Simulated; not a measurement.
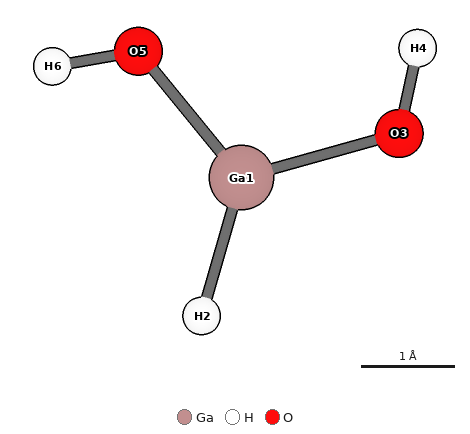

Figure 1. The starting structure (ball-and-stick view, seen at a tilt; atoms are numbered from 1 in the order of the input). Sticks mark near contacts.

## Run report: GaH3O2, molecular dynamics (part 1 of 2)

System: GaH3O2.
Method: RHF/def2-mTZVP.

One setting was made poor on purpose. It belongs to a series of runs on one base structure; here: dynamics from the start. Figures and captions count atoms from 1; the log counts them from 0 in places.

### What the program printed
```
Engine: dft, x86_64-unknown-linux-gnu
Functional definition: HF
  exchange = exact_x
  correlation = 0
934 factors; integrals over basis functions are off by at most 5.5e-4 eV
mean field evaluation 1: about -56453.8016 eV, gradient 5.4e1 eV
mean field evaluation 2: about -56453.8653 eV, gradient 5.4e1 eV
mean field evaluation 4: about -56458.9916 eV, gradient 2.8e0 eV
mean field evaluation 8: about -56459.0222 eV, gradient 6.0e-2 eV
mean field -56459.02224520 eV, -2074.8307982114 hartree, gradient 2.9e-5 eV, S^2 0.000000; 0 other end points of the search recorded, 0 dependent functions left out
the calculation of the forces begins
reference -56459.02224520 eV, -2074.8307982114 hartree; 25, 25 occupied and 68, 68 virtual orbitals, 934 factors
md step     0: t =     0.00 fs  T =   583.3 K  F+E_penalty+E_count = -56459.02224520 eV  E_kin = 0.452410 eV  (35 SCF iters)
these checks for a lower state are left out or cut short: starts, cluster_reference, orbital_swaps, neighbouring_geometries, increment
934 factors; integrals over basis functions are off by at most 5.3e-4 eV
mean field evaluation 16: about -56458.5771 eV, gradient 1.9e-3 eV
mean field -56458.57712211 eV, -2074.8144402394 hartree, gradient 1.1e-5 eV, S^2 0.000000; 0 other end points of the search recorded, 0 dependent functions left out
[... from here on the field's lines of each further geometry are left out, up to the last ...]
md step     1: t =     4.00 fs  T =  1783.0 K  F+E_penalty+E_count = -56458.57712211 eV  E_kin = 1.382849 eV  (37 SCF iters)
md step     2: t =     8.00 fs  T =  2803.3 K  F+E_penalty+E_count = -56450.23444780 eV  E_kin = 2.174137 eV  (58 SCF iters)
md step     3: t =    12.00 fs  T = 45190.8 K  F+E_penalty+E_count = -56446.25999202 eV  E_kin = 35.048207 eV  (60 SCF iters)
md step     4: t =    16.00 fs  T = 201204.6 K  F+E_penalty+E_count = -56439.72772450 eV  E_kin = 156.046201 eV  (98 SCF iters)
md step     5: t =    20.00 fs  T = 192091.9 K  F+E_penalty+E_count = -56442.85850233 eV  E_kin = 148.978805 eV  (85 SCF iters)
md step     6: t =    24.00 fs  T = 40213526.3 K  F+E_penalty+E_count = -56297.17079363 eV  E_kin = 31188.002230 eV  (81 SCF iters)
md step     7: t =    28.00 fs  T = 145569357.7 K  F+E_penalty+E_count = -56434.70509120 eV  E_kin = 112897.770142 eV  (729 SCF iters)
md step     8: t =    32.00 fs  T = 134402594.4 K  F+E_penalty+E_count = -56434.22456967 eV  E_kin = 104237.275274 eV  (290 SCF iters)
md step     9: t =    36.00 fs  T = 124116338.2 K  F+E_penalty+E_count = -56433.90124225 eV  E_kin = 96259.666481 eV  (265 SCF iters)
md step    10: t =    40.00 fs  T = 114601383.2 K  F+E_penalty+E_count = -56433.74834448 eV  E_kin = 88880.248024 eV  (267 SCF iters)
md step    11: t =    44.00 fs  T = 105798233.3 K  F+E_penalty+E_count = -56433.70955916 eV  E_kin = 82052.877166 eV  (259 SCF iters)
md step    12: t =    48.00 fs  T = 97700981.1 K  F+E_penalty+E_count = -56433.66111883 eV  E_kin = 75772.972276 eV  (256 SCF iters)
md step    13: t =    52.00 fs  T = 90169918.8 K  F+E_penalty+E_count = -56433.58072553 eV  E_kin = 69932.181644 eV  (264 SCF iters)
md step    14: t =    56.00 fs  T = 83251020.5 K  F+E_penalty+E_count = -56433.49966552 eV  E_kin = 64566.160939 eV  (254 SCF iters)
md step    15: t =    60.00 fs  T = 76811102.1 K  F+E_penalty+E_count = -56433.45686157 eV  E_kin = 59571.617819 eV  (254 SCF iters)
md step    16: t =    64.00 fs  T = 70858375.5 K  F+E_penalty+E_count = -56433.47671700 eV  E_kin = 54954.921231 eV  (331 SCF iters)
md step    17: t =    68.00 fs  T = 65425763.9 K  F+E_penalty+E_count = -56433.45264301 eV  E_kin = 50741.605020 eV  (225 SCF iters)
md step    18: t =    72.00 fs  T = 60395266.4 K  F+E_penalty+E_count = -56433.38785765 eV  E_kin = 46840.152393 eV  (255 SCF iters)
md step    19: t =    76.00 fs  T = 55756071.5 K  F+E_penalty+E_count = -56433.27464800 eV  E_kin = 43242.178435 eV  (372 SCF iters)
md step    20: t =    80.00 fs  T = 51456812.3 K  F+E_penalty+E_count = -56433.22888258 eV  E_kin = 39907.845051 eV  (159 SCF iters)
md step    21: t =    84.00 fs  T = 47507523.3 K  F+E_penalty+E_count = -56433.27624915 eV  E_kin = 36844.934476 eV  (320 SCF iters)
md step    22: t =    88.00 fs  T = 43860083.8 K  F+E_penalty+E_count = -56433.26928880 eV  E_kin = 34016.126346 eV  (334 SCF iters)
md step    23: t =    92.00 fs  T = 40479269.3 K  F+E_penalty+E_count = -56433.26102626 eV  E_kin = 31394.101865 eV  (340 SCF iters)
md step    24: t =    96.00 fs  T = 37339135.7 K  F+E_penalty+E_count = -56433.23681728 eV  E_kin = 28958.739879 eV  (384 SCF iters)
md step    25: t =   100.00 fs  T = 34432770.1 K  F+E_penalty+E_count = -56433.21086623 eV  E_kin = 26704.678956 eV  (342 SCF iters)
md step    26: t =   104.00 fs  T = 31791110.5 K  F+E_penalty+E_count = -56433.24111039 eV  E_kin = 24655.913488 eV  (169 SCF iters)
md step    27: t =   108.00 fs  T = 29367604.7 K  F+E_penalty+E_count = -56433.25714287 eV  E_kin = 22776.339352 eV  (308 SCF iters)
md step    28: t =   112.00 fs  T = 27133971.1 K  F+E_penalty+E_count = -56433.25854753 eV  E_kin = 21044.022463 eV  (318 SCF iters)
md step    29: t =   116.00 fs  T = 25036701.7 K  F+E_penalty+E_count = -56433.24551457 eV  E_kin = 19417.464229 eV  (394 SCF iters)
md step    30: t =   120.00 fs  T = 23079684.4 K  F+E_penalty+E_count = -56433.24934327 eV  E_kin = 17899.679849 eV  (339 SCF iters)
md step    31: t =   124.00 fs  T = 21309859.2 K  F+E_penalty+E_count = -56433.27053020 eV  E_kin = 16527.074298 eV  (299 SCF iters)
md step    32: t =   128.00 fs  T = 19659382.5 K  F+E_penalty+E_count = -56433.27362026 eV  E_kin = 15247.030528 eV  (208 SCF iters)
md step    33: t =   132.00 fs  T = 18146125.9 K  F+E_penalty+E_count = -56433.28256450 eV  E_kin = 14073.409252 eV  (283 SCF iters)
md step    34: t =   136.00 fs  T = 16758005.3 K  F+E_penalty+E_count = -56433.25840062 eV  E_kin = 12996.838485 eV  (218 SCF iters)
md step    35: t =   140.00 fs  T = 15488195.8 K  F+E_penalty+E_count = -56433.26757222 eV  E_kin = 12012.025038 eV  (254 SCF iters)
md step    36: t =   144.00 fs  T = 14281809.8 K  F+E_penalty+E_count = -56433.28216200 eV  E_kin = 11076.400301 eV  (253 SCF iters)
md step    37: t =   148.00 fs  T = 13151524.0 K  F+E_penalty+E_count = -56433.27655926 eV  E_kin = 10199.795844 eV  (257 SCF iters)
md step    38: t =   152.00 fs  T = 12124551.2 K  F+E_penalty+E_count = -56433.26912513 eV  E_kin = 9403.316855 eV  (266 SCF iters)
md step    39: t =   156.00 fs  T = 11189467.9 K  F+E_penalty+E_count = -56433.25870241 eV  E_kin = 8678.103679 eV  (242 SCF iters)
the calculation of the forces begins
reference -56433.23189594 eV, -2073.8830203575 hartree; 25, 25 occupied and 68, 68 virtual orbitals, 920 factors
920 factors; integrals over basis functions are off by at most 3.5e-4 eV
mean field evaluation 1344: about -56433.2208 eV, gradient 1.7e-1 eV
mean field evaluation 1376: about -56426.4979 eV, gradient 1.1e1 eV
mean field evaluation 1408: about -56433.2066 eV, gradient 2.3e0 eV
mean field evaluation 1440: about -56425.9388 eV, gradient 9.5e0 eV
mean field evaluation 1472: about -56417.7002 eV, gradient 1.7e1 eV
mean field evaluation 1504: about -56426.4193 eV, gradient 5.7e0 eV
mean field evaluation 1536: about -56433.1793 eV, gradient 4.3e-1 eV
mean field evaluation 1568: about -56393.6635 eV, gradient 7.1e1 eV
mean field -56433.23189594 eV, -2073.8830203575 hartree, gradient 2.1e-6 eV, S^2 0.000000; 4 other end points of the search recorded, 0 dependent functions left out
the calculation of the forces begins
reference -56433.23189594 eV, -2073.8830203575 hartree; 25, 25 occupied and 68, 68 virtual orbitals, 920 factors
md step    40: t =   160.00 fs  T = 10319498.8 K  F+E_penalty+E_count = -56433.23189594 eV  E_kin = 8003.390436 eV  (480 SCF iters)
```

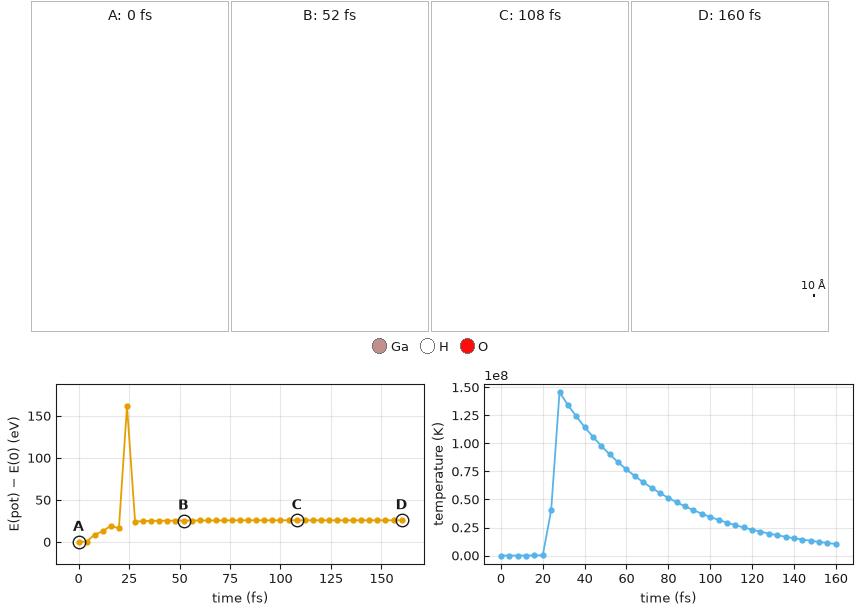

Figure 2. Frames of the molecular dynamics (ball-and-stick, seen at a tilt) above the curves, on which the letters mark them. The trajectory kept here has 41 frames over 160 fs. The temperature starts at 583 K, ranges from 583 to 145569358 K and averages 25900623 K over the second half. The potential energy ends 25.790 eV above its first value. After an unweighted best fit of the last frame on the first, the root-mean-square displacement is 1316.72 Å, and H6 has moved furthest (2936.24 Å).

```
Total energy: -56433.23189594 eV, -2073.8830203575 hartree
Atom 0 at     0.274072     0.432180     0.859717 Å, force    -0.301142     0.165458     0.564512 eV/Å
Atom 1 at    -0.524578     0.869692     2.359809 Å, force     0.302697    -0.179239    -0.537836 eV/Å
Atom 2 at    -0.359710    -0.841288     5.760318 Å, force    -0.001556     0.013781    -0.026675 eV/Å
Atom 3 at    14.165041    -1.313800  -136.384660 Å, force     0.000001    -0.000000     0.000000 eV/Å
Atom 4 at  -219.259972    32.813623     3.762748 Å, force     0.000000    -0.000000     0.000000 eV/Å
Atom 5 at  3447.258458  -505.908056   -69.471920 Å, force    -0.000001     0.000000    -0.000000 eV/Å
Dipole moment:     0.083668    -0.032712    -0.121632 e Å
```

### Trajectory as extended XYZ (Å, eV, eV/Å), 41 frames, from step=0 to step=40
```
6
Properties=species:S:1:pos:R:3:forces:R:3 step=0 time_fs=0.0 energy=-56459.02225 temperature=583.3
Ga    0.0441   -0.1723    0.1427   -0.0004  -0.0010  -0.0018
H    -0.1301    0.2186    1.6400   -0.0075  -0.0006  -0.0018
O     1.6490   -0.3094   -0.5847    0.0003  -0.0017  -0.0071
H     1.6912   -0.5503   -1.4970    0.0001   0.0009   0.0026
O    -1.2863   -0.5167   -0.9812    0.0061   0.0011   0.0059
H    -2.1776   -0.4685   -0.6763    0.0013   0.0013   0.0022
6
Properties=species:S:1:pos:R:3:forces:R:3 step=1 time_fs=4.0 energy=-56458.57712 temperature=1783.0
Ga    0.0519   -0.1544    0.1362   -0.8937  -0.4788   0.4559
H    -0.1482    0.1056    1.7195    0.1246   0.0142  -0.8849
O     1.6497   -0.3655   -0.5626   -0.1425   0.5469   2.9068
H     1.7621   -0.4731   -1.4503    0.2708  -0.4055  -2.9424
O    -1.3174   -0.5258   -0.9810    7.8916  -0.2859  -1.9988
H    -2.1216   -0.4578   -0.7080   -7.2509   0.6090   2.4635
6
Properties=species:S:1:pos:R:3:forces:R:3 step=2 time_fs=8.0 energy=-56450.23445 temperature=2803.3
Ga    0.0574   -0.1370    0.1337   -1.2337  -0.5896   0.7329
H    -0.1552    0.0002    1.6765    0.0655   0.3025  -0.1053
O     1.6517   -0.4101   -0.5047    2.4171  -0.2633  -7.3913
H     1.8659   -0.4818   -1.8602   -1.4713   0.3860   7.2051
O    -1.2702   -0.5430   -0.9977   -4.2450   0.4533   0.7164
H    -3.1578   -0.3696   -0.3709    4.4674  -0.2889  -1.1579
6
Properties=species:S:1:pos:R:3:forces:R:3 step=3 time_fs=12.0 energy=-56446.25999 temperature=45190.8
Ga    0.0561   -0.1215    0.1394    0.0080  -1.1177   0.2074
H    -0.1543   -0.0536    1.6460   -0.0451   0.4581   0.5282
O     1.6769   -0.4555   -0.5109   -5.7592  -0.0423  49.0354
H     1.7445   -0.4462   -1.1706    5.5177   0.4422 -49.3181
O    -1.2583   -0.5512   -1.0044   -2.8601   0.4482   0.3952
H    -3.4893   -0.3434   -0.2230    3.1387  -0.1884  -0.8480
6
Properties=species:S:1:pos:R:3:forces:R:3 step=4 time_fs=16.0 energy=-56439.72772 temperature=201204.6
Ga    0.0524   -0.1057    0.1501   -4.4018  -0.3205   1.1458
H    -0.1507   -0.0382    1.7167   -0.2684   0.5180   0.0481
O     1.6446   -0.5010   -0.0517    4.0330  -0.6224  -1.1333
H     2.4378   -0.3597   -7.9371   -0.0155  -0.0025   0.1140
O    -1.2681   -0.5424   -1.0045   -2.9015   0.6460   0.8966
H    -3.3478   -0.3506   -0.2229    3.5541  -0.2187  -1.0711
6
Properties=species:S:1:pos:R:3:forces:R:3 step=5 time_fs=20.0 energy=-56442.85850 temperature=192091.9
Ga    0.0351   -0.0914    0.1648   -3.2593  -0.7893   0.5274
H    -0.1925    0.0528    1.7938   -0.1800   0.4317  -0.4814
O     1.6453   -0.5507    0.3763    2.1067  -0.2705  -0.4042
H     3.0758   -0.3091  -14.4472   -0.0038  -0.0003   0.0315
O    -1.3037   -0.5247   -0.9889   -5.0545   1.0244   2.6070
H    -2.7081   -0.4071   -0.4172    6.3910  -0.3960  -2.2803
6
Properties=species:S:1:pos:R:3:forces:R:3 step=6 time_fs=24.0 energy=-56297.17079 temperature=40213526.3
Ga    0.0126   -0.0802    0.1766    0.0330  -0.2332   3.8738
H    -0.2612    0.2079    1.7870   -0.1130   0.3675  -0.6389
O     1.6556   -0.6028    0.7836   -1.8571   0.5595  -1.8782
H     3.6862   -0.2655  -20.7179   -0.0018  -0.0002   0.0153
O    -1.3930   -0.4965   -0.9396  -1200.1597 177.0587  18.8337
H    -1.1403   -0.5325   -0.9418  1202.0985 -177.7523 -20.2056
6
Properties=species:S:1:pos:R:3:forces:R:3 step=7 time_fs=28.0 energy=-56434.70509 temperature=145569357.7
Ga   -0.0054   -0.0676    0.1925    3.1088  -1.1119   1.6968
H    -0.3244    0.4076    1.6863   -0.5230   0.3002   0.2371
O     1.6432   -0.6442    1.1526   -2.5859   0.8118  -1.9339
H     4.2526   -0.2225  -26.7349    0.0002   0.0000   0.0000
O   -12.8404    1.2068   -0.7056    0.0001   0.0000   0.0000
H   180.8365  -27.3397   -4.4481   -0.0002   0.0000   0.0000
6
Properties=species:S:1:pos:R:3:forces:R:3 step=8 time_fs=32.0 energy=-56434.22457 temperature=134402594.4
Ga   -0.0158   -0.0583    0.2127    2.1821  -0.7297   2.0451
H    -0.4606    0.6359    1.6366   -0.3135   0.1210  -0.2392
O     1.6059   -0.6742    1.4842   -1.8685   0.6087  -1.8059
H     4.7857   -0.1768  -32.5028    0.0001   0.0000   0.0000
O   -23.8471    2.8438   -0.4750    0.0000   0.0000   0.0000
H   355.6666  -53.0832   -7.8127   -0.0001   0.0000   0.0000
6
Properties=species:S:1:pos:R:3:forces:R:3 step=9 time_fs=36.0 energy=-56433.90124 temperature=124116338.2
Ga   -0.0200   -0.0536    0.2394    1.1724  -0.0718   2.3431
H    -0.6451    0.8694    1.5471   -0.0098  -0.2865  -0.8493
O     1.5502   -0.6994    1.7892   -1.1626   0.3583  -1.4938
H     5.3223   -0.1304  -38.0563    0.0000   0.0000   0.0000
O   -34.4274    4.4215   -0.2480    0.0000   0.0000   0.0000
H   523.6639  -77.7952  -11.0581    0.0000   0.0000   0.0000
6
Properties=species:S:1:pos:R:3:forces:R:3 step=10 time_fs=40.0 energy=-56433.74834 temperature=114601383.2
Ga   -0.0212   -0.0522    0.2696    0.5729   0.2850   2.1103
H    -0.8327    1.0661    1.3167    0.1946  -0.5000  -0.8657
O     1.4876   -0.7199    2.0666   -0.7675   0.2150  -1.2446
H     5.8392   -0.0715  -43.4379    0.0000   0.0000   0.0000
O   -44.5976    5.9345   -0.0289    0.0000   0.0000   0.0000
H   685.0942 -101.5437  -14.2045    0.0000   0.0000   0.0000
6
Properties=species:S:1:pos:R:3:forces:R:3 step=11 time_fs=44.0 energy=-56433.70956 temperature=105798233.3
Ga   -0.0190   -0.0503    0.3008    0.3040   0.3521   1.6839
H    -0.9867    1.2059    0.9534    0.2822  -0.5250  -0.5916
O     1.4198   -0.7365    2.3194   -0.5862   0.1729  -1.0923
H     6.3278   -0.0107  -48.6176    0.0000   0.0000   0.0000
O   -54.3726    7.3902    0.1775    0.0000   0.0000   0.0000
H   840.2013 -124.3781  -17.2509    0.0000   0.0000   0.0000
6
Properties=species:S:1:pos:R:3:forces:R:3 step=12 time_fs=48.0 energy=-56433.66112 temperature=97700981.1
Ga   -0.0124   -0.0452    0.3324   -0.0251   0.5272   1.2863
H    -1.0997    1.2870    0.5272    0.4821  -0.6878  -0.3370
O     1.3458   -0.7533    2.5574   -0.4570   0.1606  -0.9494
H     6.8203    0.0325  -53.5682    0.0000   0.0000   0.0000
O   -63.7690    8.7941    0.3741    0.0000   0.0000   0.0000
H   989.2385 -146.3254  -20.1813    0.0000   0.0000   0.0000
6
Properties=species:S:1:pos:R:3:forces:R:3 step=13 time_fs=52.0 energy=-56433.58073 temperature=90169918.8
Ga   -0.0048   -0.0412    0.3653   -0.3747   0.7468   0.7602
H    -1.1436    1.2818    0.0577    0.7253  -0.8984   0.0419
O     1.2705   -0.7732    2.7825   -0.3507   0.1516  -0.8021
H     7.3270    0.0783  -58.3279    0.0000   0.0000   0.0000
O   -72.8065   10.1394    0.5616    0.0000   0.0000   0.0000
H  1132.4306 -167.4029  -23.0112    0.0000   0.0000   0.0000
6
Properties=species:S:1:pos:R:3:forces:R:3 step=14 time_fs=56.0 energy=-56433.49967 temperature=83251020.5
Ga    0.0023   -0.0368    0.3972   -0.5350   0.7584   0.1668
H    -1.0887    1.1475   -0.4157    0.8018  -0.9005   0.5017
O     1.1944   -0.7947    2.9928   -0.2668   0.1421  -0.6684
H     7.8281    0.1115  -62.9131    0.0000   0.0000   0.0000
O   -81.4937   11.4342    0.7419    0.0000   0.0000   0.0000
H  1270.0054 -187.6230  -25.7247    0.0000   0.0000   0.0000
```

Cost: the run behind this (6 atoms in its input) took 4.1 min on one thread of Intel Xeon at 2.6 GHz (Ice Lake), with a peak memory of 0.2 GiB. Command: `dft run input.yaml --threads 1 --pin off --max-ram 2048MiB --backend cpu --events-out ev --progress --plain --runs-dir out`. The host was shared with other jobs. The program was a development build.
